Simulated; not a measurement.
A series of calculations on GaH₄O₂Cl

**1. Relaxation**

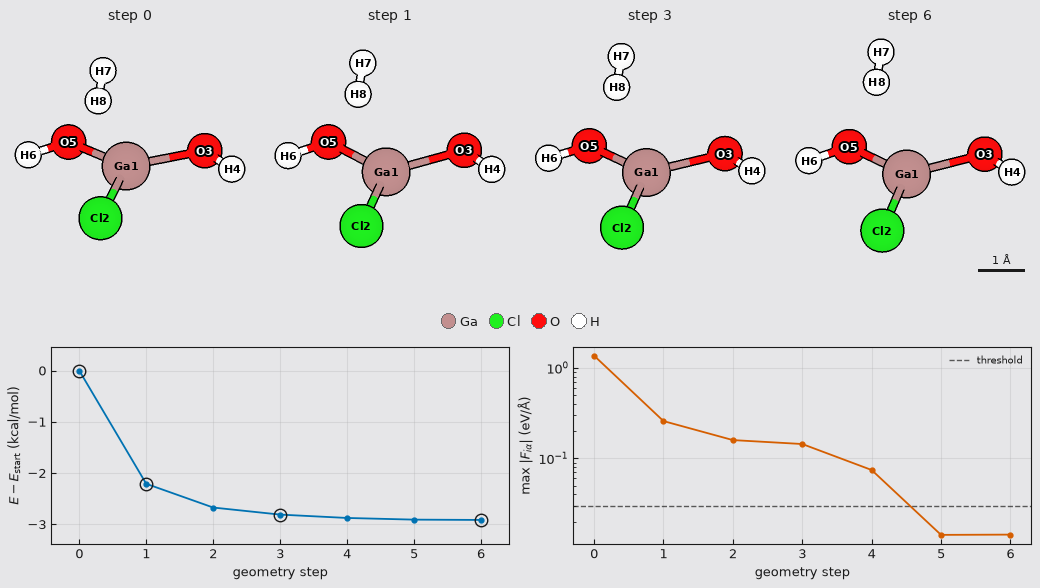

Frames of a relaxation of GaH₄O₂Cl, marked on the history of the run. A ball-and-stick model, seen from a free direction.

The run was meant to prepare an end point of a later path (reaction) calculation, from a guessed geometry; whether the relaxed structure still is that end point isn't judged here.

These are results of RKS revPBE/def2-SVP, not measurements. Set-up: no spin polarisation; force threshold 0.03 eV/Å; at most 50 steps.

Q: What happens along the run?

A: After 6 geometry steps the energy has fallen by 2.91 kcal/mol. Largest force component: 1.4 eV/Å at the start, 0.014 eV/Å at the end. The atom that moves furthest after the best rigid fit is H8 (0.56 Å). By element the largest moves are H 0.56 Å, Cl 0.35 Å, Ga 0.21 Å, O 0.13 Å. Near-neighbour distances that change, for instance: Ga1–Cl2 2.223 → 2.179 Å, H7–H8 0.722 → 0.765 Å. Cost: 14 s on 2 threads of Arm Neoverse V2, on a shared host, peak memory 0.14 GiB. From step 0 to 1: Cl2 moves most (0.20 Å), energy −2.21 kcal/mol. From step 1 to 3: H8 moves most (0.26 Å), energy −0.60 kcal/mol. From step 3 to 6: H8 moves most (0.15 Å), energy −0.10 kcal/mol.

Limits of the set-up: the start holds two separate molecules, 2.5 Å apart at their closest, whose relative position is a soft coordinate and is computed without a dispersion correction.

**2. Relaxation**

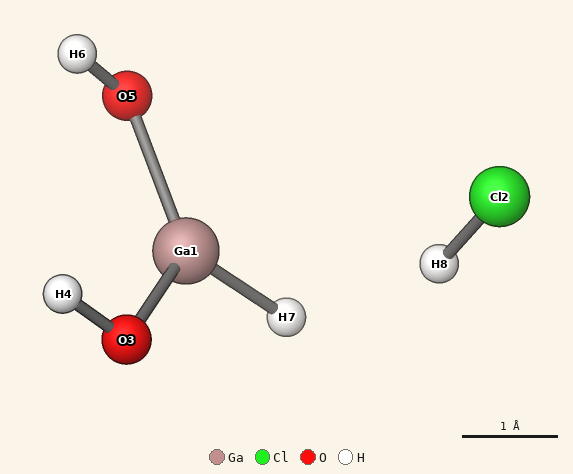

Starting structure of GaH4O2Cl. The picture is a ball-and-stick view, seen at a tilt.

The run was meant to prepare an end point of a later path (reaction) calculation, from a guessed geometry; whether the relaxed structure still is that end point isn't judged here.

Level of theory: RKS revPBE/def2-SVP.

Input file:
```yaml
crystal:
  periodic: [false, false, false]
  atoms:
    - { symbol: Ga, position_ang: [0.000867, 0.507209, -0.354586] }
    - { symbol: Cl, position_ang: [0.034583, 0.341005, 3.080567] }
    - { symbol: O, position_ang: [1.563588, -0.269466, -0.842357] }
    - { symbol: H, position_ang: [1.449371, -1.105577, -1.332185] }
    - { symbol: O, position_ang: [-1.62945, -0.145793, -0.801125] }
    - { symbol: H, position_ang: [-1.608072, -1.068391, -1.121477] }
    - { symbol: H, position_ang: [0.068539, 1.882416, 0.401928] }
    - { symbol: H, position_ang: [0.065874, 1.341196, 2.186235] }
basis:
  gaussian: { orbitals: def2-SVP }
hamiltonian:
  xc: revpbe
relax:
  f_tol: 0.03
  max_steps: 50
```

Run as
```bash
dft run input.yaml --threads 2 --pin off --max-ram 3072MiB --backend cpu --events-out ev --progress --plain --runs-dir out
```

Q: Predict the outcome.

A: After 9 accepted moves (10 points after the start) the energy has fallen by 2.20 kcal/mol. Largest force component: 0.7 eV/Å at the start, 0.0045 eV/Å at the end. The line search rejected the trial step at point 3 of the run, counted from 0. The largest move after the best rigid fit is that of H8, 0.66 Å. Largest moves by element: H 0.66 Å, Cl 0.42 Å, Ga 0.15 Å, O 0.03 Å. Among the contacts that change: Ga1–Cl2 3.439 → 3.245 Å, Cl2–H8 1.342 → 1.298 Å, Ga1–H7 1.571 → 1.563 Å, Ga1–O3 1.812 → 1.818 Å. Among the angles between lasting bonds that change: O3–Ga1–O5 123.7° → 120.8°.

Final geometry:

```xyz
8

Ga   -0.0071    0.6085   -0.4654
Cl    0.0571    0.0911    2.7377
O     1.5378   -0.2625   -0.8637
H     1.4001   -1.1891   -1.1332
O    -1.6202   -0.1676   -0.7816
H    -1.5525   -1.1006   -1.0556
H     0.0482    2.1177   -0.0635
H     0.0819    1.3850    2.8424
```

After the run, drawn alike:

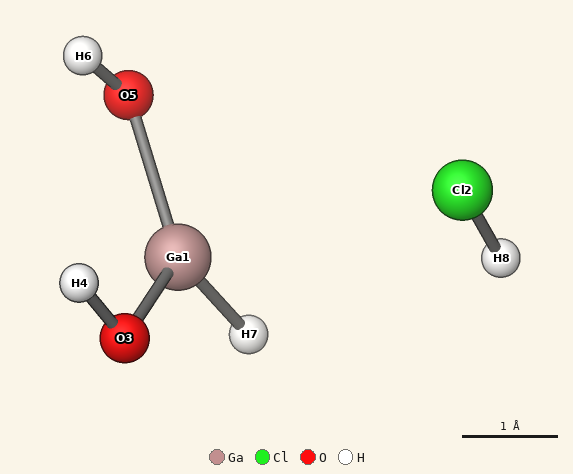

**3. Path**

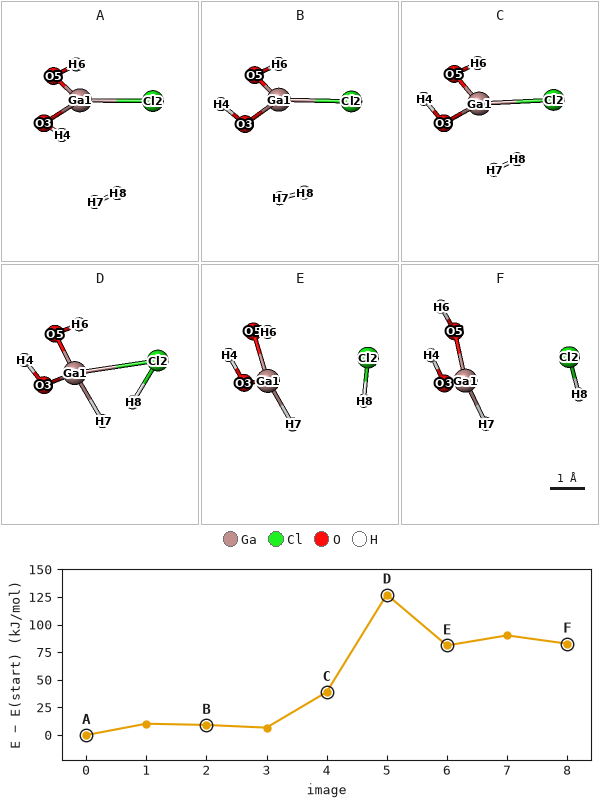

A nudged-elastic-band calculation for GaH4O2Cl, made up at the start of GaH₂O₂Cl and H2. Images are numbered from 0 (start) to 8 (end). Frames A to F are images 0, 2, 4, 5, 6, 8. A ball-and-stick model, seen from a free direction.

Method: RKS revPBE/def2-SVP. Settings: 7 movable images; climbing image; force threshold 0.05 eV/Å; iteration limit 60; starting path through a guess of the saddle point.

### Describe the mechanism and the energy profile.

The path has more than one stage, and so few images may leave a stage unresolved. Breaking: Ga1–Cl2 (2.18 → 2.53 at the top → 3.25 Å), H7–H8 (0.77 → 1.11 at the top → 3.00 Å). Forming: Cl2–H8 (3.35 → 1.56 at the top → 1.30 Å), Ga1–H7 (3.47 → 1.72 at the top → 1.56 Å). The highest point, image 5, lies 127.3 kJ/mol above the start and 44.5 kJ/mol above the end; the end is at +82.8 kJ/mol relative to the start. The profile has 3 maxima (images 1, 5, 7) with a dip at image 6 (+81.2 kJ/mol), so the process runs in steps. The band converged in 21 iterations. The largest component of the band force went from 11 to 0.05 eV/Å. The climbing image converged on the top of the path. Its vibrational analysis gives one imaginary mode (742i cm⁻¹), as a transition state must have.

Limits of the set-up: the start holds two separate molecules, 3.3 Å apart at their closest, whose relative position is a soft coordinate and is computed without a dispersion correction.

Cost: 4.1 min on 2 threads of Arm Neoverse V2, on a shared host, peak memory 0.14 GiB.
